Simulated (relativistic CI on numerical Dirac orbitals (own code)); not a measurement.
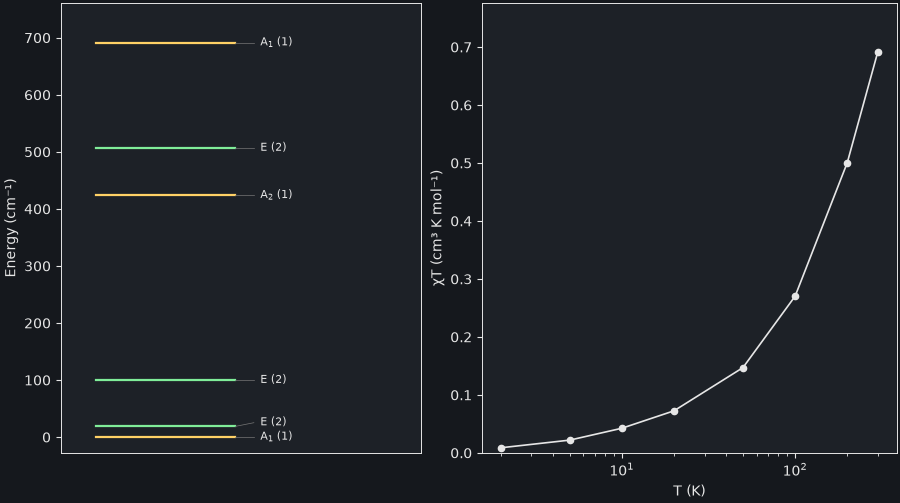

Cr⁴⁺ (3d²) in a field of D3d symmetry with 10Dq = 12,700, Dσ = 1,200, Dτ = −190 cm⁻¹. Labels give the double-group representation and, in brackets, the degeneracy; the lowest 6 of 30 levels are drawn. Method of calculation: relativistic CI on Dirac orbitals, KLI exchange-only orbitals, Breit term, model QED, valence Slater integrals scaled by 0.7. One open-shell configuration in a parametric field without covalency; powder susceptibility by Van Vleck's formula.

> Describe the ground state and the magnetism.

The free ion's lowest level is ³F₂. The ground level is A₁, a singlet, with total spin S = 1.00 (from expectation values). The next level lies at 19 cm⁻¹ (E). The field lowers the ground state by 8,180 cm⁻¹ against the free ion. χT is 0.00879 cm³ K mol⁻¹ at 2 K, 0.147 at 50 K and 0.691 at 300 K, an effective moment of 2.35 μB at room temperature.
